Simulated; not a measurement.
# V_Si in SiC: formation energy and charge states

A Si vacancy (V_Si) in SiC (F4̄3m), in a supercell of 54 atoms. The energies are r²SCAN results of an electronic-structure code. Zero on the horizontal axis is the valence edge.

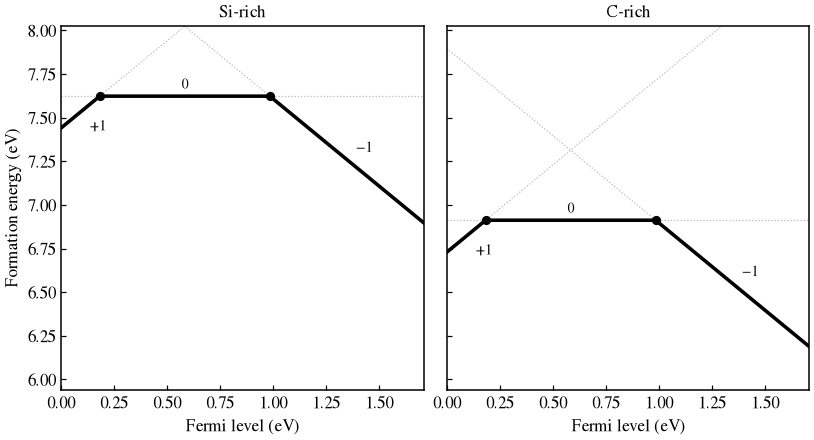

As the Fermi level rises through the gap, the lowest state goes +1 → 0 → −1. The transition levels are ε(+1/0) = 0.18 eV and ε(0/−1) = 0.99 eV above the valence edge. ε(+1/0) lies so close to a band edge that a cell of 54 atoms can't tell it from a shallow level. Going from Si-rich to C-rich conditions lowers all formation energies by 0.71 eV and leaves the transition levels where they are. Dotted lines continue the other charge states. Compounds other than the host aren't considered in these limits. Charge states from +2 to −2 were run. In charge states +2 and −2 carriers would sit in a band of the host, so they are left out. Charged states carry corrections for the periodic images and the potential's zero, of up to 0.64 eV. The gap is 1.71 eV in r²SCAN, as a rule still less than the measured one.

Values given without a source come from calculations.

Measured cost of this study's runs, whether or not they are used above, all on 8 threads of Intel Xeon 6975P-C (Granite Rapids), shared host:

| run | level | formula | atoms | charge | k-mesh | cutoff | runs | wall time |
| --- | --- | --- | --- | --- | --- | --- | --- | --- |
| relaxation of atoms | r2SCAN | Si26C27 | 53 | -2 to +2 | 2×2×2 | 500 eV | 3 | 34 to 78 s each |
| relaxation of atoms | r2SCAN, spin-polarised | Si26C27 | 53 | -2 to +2 | 2×2×2 | 500 eV | 7 | 60 s to 4.1 min each |
| relaxation of atoms | r2SCAN | SiC | 2 | 0 | 6×6×6 | 500 eV | 1 | 0.69 s |
| SCF, from a saved state | r2SCAN | Si26C27 | 53 | -2 to +2 | 2×2×2 | 500 eV | 11 | 4.7 to 9.1 s each |
| SCF and fields at the nuclei, from a saved state | r2SCAN, spin-polarised | Si26C27 | 53 | -2 to +2 | 2×2×2 | 500 eV | 7 | 10 to 13 s each |
| SCF and bands | r2SCAN | SiC | 2 | 0 | 6×6×6 | 500 eV | 1 | 1.1 s |
| place-levels (post-processing) | r2SCAN | Si26C27 | 53 | 0 | – | – | 1 | 0.86 s |

Each time is that of one step. Some steps read the files of earlier runs, which need not all be listed here.
